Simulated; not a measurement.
# Ionisation potential and electron affinity of C3N4 (graphitic carbon nitride, triazine, flat), part 2 of 2

Wanted: ionisation potential and electron affinity of C3N4 (graphitic carbon nitride, triazine, flat) from density functionals and G0W0.

Density functionals and G0W0, plane waves, PAW, Coulomb interaction cut off across the vacuum. Known limits of the many-body steps: not at the basis limit; coarse mesh for a sheet.

So far. Step 5 (PBE0, 3×3×1 mesh): The gap stands +2.37 eV against PBE. Step 6 (G0W0@PBE, 105 bands, 3×3×1 mesh): The gap on the mesh goes from 1.64 eV to 4.99 eV, a correction of +3.36 eV. The program marks an edge row as in doubt. Between the two edge states, bare exchange in place of the xc potential would open the gap by 9.79 eV, and correlation takes back 6.44 eV.

## Step 7: G0W0@PBE, 270 bands, 3×3×1 mesh

Level of this step: G0W0 on PBE, plane waves, PAW; PAW set soft_1.

Another rung: the empty bands reach about as high as the screening cutoff, so the two stay in balance.

The input, input.yaml:

```yaml
crystal:
  lattice:
    - [4.7816677628, 0.0, 0.0]
    - [-2.3908338814, 4.141045755, 0.0]
    - [0.0, 0.0, 23.2]
  atoms:
    - { symbol: C, position: [0.1865246384, 0.8432623192, 0.5] }
    - { symbol: C, position: [0.6567376808, 0.3134753616, 0.5] }
    - { symbol: C, position: [0.6567376808, 0.8432623192, 0.5] }
    - { symbol: "N", position: [0.3368037031, 0.1631962969, 0.5] }
    - { symbol: "N", position: [0.3368037031, 0.6736074062, 0.5] }
    - { symbol: "N", position: [0.8263925938, 0.1631962969, 0.5] }
    - { symbol: "N", position: [0.8333333333, 0.6666666667, 0.5] }
  periodic: [true, true, false]
kpoints:
  mp_grid: { grid: [3, 3, 1] }
hamiltonian:
  xc: pbe
  pseudopotentials: { kind: paw, paw: { folder: soft_1 } }
scf:
  occupations: { method: fixed }
gw:
  n_empty_bands: 254
  ecut_chi: 39.0
  qp_bands: [v2, c2]
  qp_kpoints: band_edges
  screening: { model: contour_deformation }
```

Command:

```console
$ dft run input.yaml --threads 4 --pin off --max-ram 17510MiB --backend cpu --events-out ev --progress --plain --runs-dir out
```

Numbers of over 12 decimals in the logs are rounded to 6 here.

Log:

```text
[...]
Crystal: 7 atoms, lattice volume = 459.386 Å³
Basis set: ecut = 420 eV, 8879 PW (Γ)
Bands: 23, of which v1, the nominal top of the filled ones, is band 16 counted from 1 (15 counted from 0)
Symmetry: 12 space group operations
[...]
k-points: 3 of 9 (time reversal used)
[...]
1    18     -1.3322   -10.3459    -3.5472   -15.9934  0.7676     0.9612     0.7680  root ?
     2    15     -6.2087   -20.1411     2.2733   -17.5010  0.7706    -6.5779    -6.5755  root
     2    16     -5.5847   -23.7962     4.3566   -18.6326  0.7396    -6.4139    -6.3918  root
     2    17     -2.4983   -10.3651    -3.0724   -15.5508  0.7830    -0.2551    -0.3850  root ?
     2    18      0.0333   -10.7222    -4.4499   -17.2087  0.7206     2.4216     2.0700  root ?
[key lines of the parts left out:]
SCF converged after 9 iterations
Free energy (F): -2286.259150 eV
Fermi energy:    -4.516078 eV
```

Elapsed: 31 s, on 4 threads of Arm Neoverse V1, shared host; peak memory 2 GiB.

This step gave:

```
bands summed                                 : 270
plane waves in the screening matrix          : 269
G0W0 gap on the mesh                         : 4.384 eV
k of the valence top                         : 0, 0, 0
k of the conduction bottom                   : 0, 0, 0
starting gap on the mesh                     : 1.638 eV
least direct G0W0 gap on the computed points : 4.384 eV
```

Against the run with 3×3×1 mesh, 89 empty bands, screening to 19.5 eV, PAW set soft_1 files, the gap moves by −0.61 eV.

## Step 8: G0W0@PBE, 562 bands, 3×3×1 mesh

Edit input.yaml of step 7 so:

```diff
@@ -21,5 +21,6 @@
   occupations: { method: fixed }
+  convergence: { dr2_threshold: 1.0e-10 }
 gw:
-  n_empty_bands: 254
-  ecut_chi: 39.0
+  n_empty_bands: 546
+  ecut_chi: 65.0
   qp_bands: [v2, c2]
```

Log:

```text
[...]
Crystal: 7 atoms, lattice volume = 459.386 Å³
Basis set: ecut = 420 eV, 8879 PW (Γ)
Bands: 23, of which v1, the nominal top of the filled ones, is band 16 counted from 1 (15 counted from 0)
Symmetry: 12 space group operations
[...]
k-points: 3 of 9 (time reversal used)
[...]
1    18     -1.3325   -10.3459    -3.7964   -15.9934  0.7597     0.6492     0.5186  root ?
     2    15     -6.2090   -20.1413     2.0665   -17.5010  0.7584    -6.7887    -6.7827  root
     2    16     -5.5850   -23.7963     4.2766   -18.6326  0.7344    -6.4984    -6.4721  root
     2    17     -2.4985   -10.3651    -3.3549   -15.5509  0.7746    -0.5803    -0.6677  root
     2    18      0.0330   -10.7222    -4.6638   -17.2087  0.7144     2.1096     1.8557  root ?
[key lines of the parts left out:]
SCF converged after 11 iterations
Free energy (F): -2286.259150 eV
Fermi energy:    -4.516363 eV
```

The job ended after 1.8 min (4 threads; peak memory 4.6 GiB; 6.8 min of CPU time).

This step gave:

| Property | Result |
| --- | --- |
| bands summed | 562 |
| plane waves in the screening matrix | 553 |
| G0W0 gap on the mesh | 4.208 eV |
| k of the valence top | 0, 0, 0 |
| k of the conduction bottom | 0, 0, 0 |
| starting gap on the mesh | 1.638 eV |
| least direct G0W0 gap on the computed points | 4.208 eV |

Against the run with 3×3×1 mesh, 254 empty bands, screening to 39 eV, PAW set soft_1 files, the gap moves by −0.18 eV.

## Step 9: G0W0@PBE, 1020 bands, 3×3×1 mesh

Edit input.yaml of step 8 so:

```diff
@@ -21,6 +21,5 @@
   occupations: { method: fixed }
-  convergence: { dr2_threshold: 1.0e-10 }
 gw:
-  n_empty_bands: 546
-  ecut_chi: 65.0
+  n_empty_bands: 1004
+  ecut_chi: 97.5
   qp_bands: [v2, c2]
```

Log:

```text
[...]
Crystal: 7 atoms, lattice volume = 459.386 Å³
Basis set: ecut = 420 eV, 8879 PW (Γ)
Bands: 23, of which v1, the nominal top of the filled ones, is band 16 counted from 1 (15 counted from 0)
Symmetry: 12 space group operations
[...]
k-points: 3 of 9 (time reversal used)
[...]
1    17     -2.3147   -10.8054    -3.7116   -16.1048  0.7632    -0.6589    -0.7268  root
     1    18     -1.3322   -10.3459    -4.0625   -15.9934  0.7539     0.3414     0.2528  root
     2    15     -6.2087   -20.1411     1.8418   -17.5010  0.7505    -7.0201    -7.0070  root
     2    16     -5.5847   -23.7962     4.0773   -18.6326  0.7316    -6.7115    -6.6711  root
     2    17     -2.4983   -10.3651    -3.6247   -15.5508  0.7690    -0.8772    -0.9372  root
     2    18      0.0333   -10.7222    -4.9190   -17.2087  0.7082     1.7805     1.6008  root ?
[key lines of the parts left out:]
SCF converged after 9 iterations
Free energy (F): -2286.259150 eV
Fermi energy:    -4.516078 eV
```

Elapsed: 6.2 min, on 4 threads; peak memory 11 GiB; 23 min of CPU time.

Numbers from this step:

```yaml
bands_summed: 1020
plane_waves_in_the_screening_matrix: 985
g0w0_gap_on_the_mesh: 4.178 eV
k_of_the_valence_top: 0, 0, 0
k_of_the_conduction_bottom: 0, 0, 0
starting_gap_on_the_mesh: 1.638 eV
least_direct_g0w0_gap_on_the_computed_points: 4.178 eV
```

Against the run with 3×3×1 mesh, 546 empty bands, screening to 65 eV, PAW set soft_1 files, the gap moves by −0.03 eV.

## Step 10: Edges on one scale

Energies in eV below the vacuum level of the top face. Times are wall times on 4 threads of Arm Neoverse V1, shared host. The host was busy with other work, so they are no guide to cost.

```tsv
level	mesh	ionisation potential	electron affinity	difference	time
PBE	6×6×1	4.52	2.88	1.64	6 s
r2SCAN	6×6×1	4.83	2.77	2.05	9.1 s
HSE06	3×3×1	5.69	2.45	3.24	42 s
PBE0	3×3×1	6.09	2.08	4.01	39 s
G0W0@PBE, 105 bands	3×3×1	5.58	0.58	4.99	8.6 s
G0W0@PBE, 270 bands	3×3×1	5.24	0.85	4.38	31 s
G0W0@PBE, 562 bands	3×3×1	5.32	1.11	4.21	1.8 min
G0W0@PBE, 1020 bands	3×3×1	5.55	1.38	4.18	6.2 min
```

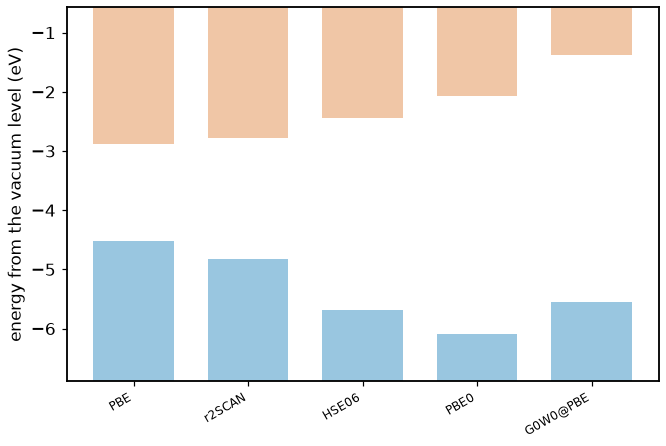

Valence (lower) and conduction (upper) bands against the vacuum level.

## Step 11: Summary of results

* PBE: IP 4.52 eV, EA 2.88 eV
* r2SCAN: IP 4.83 eV, EA 2.77 eV
* HSE06: IP 5.69 eV, EA 2.45 eV
* PBE0: IP 6.09 eV, EA 2.08 eV
* G0W0@PBE, 1020 bands (short of the band limit): IP 5.55 eV, EA 1.38 eV
* estimated G0W0 limit: IP 5.84 eV, EA 1.70 eV
* known limits: not at the basis limit; coarse mesh for a sheet

**Reading.** From 105 to 1020 bands the ionisation potential grows by −0.03 eV while the gap changes by −0.82 eV. A line in one over the bands estimates limits of 5.84 eV and 1.70 eV; the pair below gives 5.40 eV for the first, so the estimate is still climbing and is likely low. Against PBE, G0W0 at that limit moves the valence edge by −1.32 eV and the conduction edge by +1.18 eV. Absolute G0W0 levels, the valence edge above all, usually converge more slowly with bands than the gap, and all values hold for this one mesh. The mesh in the plane is coarse for a sheet; gap and any exciton binding can still move on denser ones. The program marks a band-edge row as in doubt, so the gap is less sure than its digits.

[Paths, hosts, dates, memory and timing lines, banners, echoed tables and standing remarks are left out of the program output.]

[Logs are printed without paths, hosts, clocks, repeated set-up lines and the standing remarks that a program may print on its own settings, such as how far it seeks lower states.]

[Runs of the session that timed out or met a known fault of the program may be left out.]

[Cells called generated may have been cut or substituted from an entry of the Crystallography Open Database or the Materials Project.]

[Hosts, paths, dates, database ids (printed as entryN), source tags and the programs' standing remarks are cut or masked in the printed files.]
